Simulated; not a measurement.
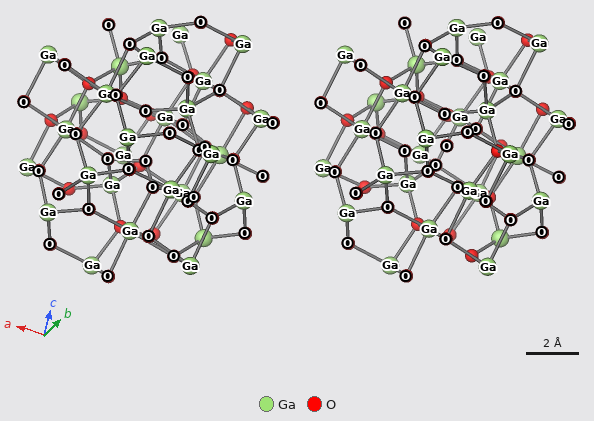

Two geometries of a defect cell of composition Ga$_{47}$O$_{73}$ (cell charge −1), drawn at one scale. One is the start of a relaxation, the other its converged end. The picture is a ball-and-stick view of the atoms within 5.8 Å of the atom that moves most (axes of the cell of the calculation (origin shifted)), seen from a free direction.

Level of theory: DFT, PBEsol, PAW, plane waves. Set-up: plane-wave cutoff 420 eV; k-point mesh 1 × 1 × 1; mesh shifted by (0.25, 0.25, 0.25); no spin polarisation; atoms relaxed in a fixed cell; force threshold 0.03 eV/Å; at most 80 steps.

Q: Which of the two is the end point?

A: The left one is the relaxed one. The atom that moves furthest is an O atom (0.68 Å along [−1 −3 −2]). By element the largest moves are O 0.68 Å, Ga 0.15 Å. The lattice vectors keep their values. Near-neighbour distances that change, for instance: O–O 1.826 → 2.352 Å, O–O 1.865 → 1.420 Å, O–O 1.835 → 1.524 Å, Ga–O 2.111 → 1.919 Å. New bonds form, among them: O–O (1.83 → 1.52 Å), O–O (1.87 → 1.42 Å). Bond angles that change, for instance: Ga–O–Ga 92.8° → 100.9°, O–Ga–O 105.1° → 113.1°, O–Ga–O 91.3° → 99.2°. Over 13 accepted moves (17 points after the start) the energy falls by 4.521 eV per cell of the calculation. Largest force component: 2.3 eV/Å at the start, 0.024 eV/Å at the end. The line search rejected the trial steps at points 8, 12, 14, 16 of the run.

Limits of the set-up: the cell is charged, on a uniform background, and energies carry no finite-size correction.

Time and hardware: the PBEsol relaxation behind this (120 atoms in its input) took 20 s of wall time on one NVIDIA GB200 GPU, with 8 threads of Arm Neoverse V2. Launch command: `dft run in.yaml --threads 8 --pin off --max-ram 118750MiB --runs-dir r --events-out ev --progress --plain --backend cuda --devices 0, --max-vram 170GiB`. The host was shared with other jobs. The program was a development build.
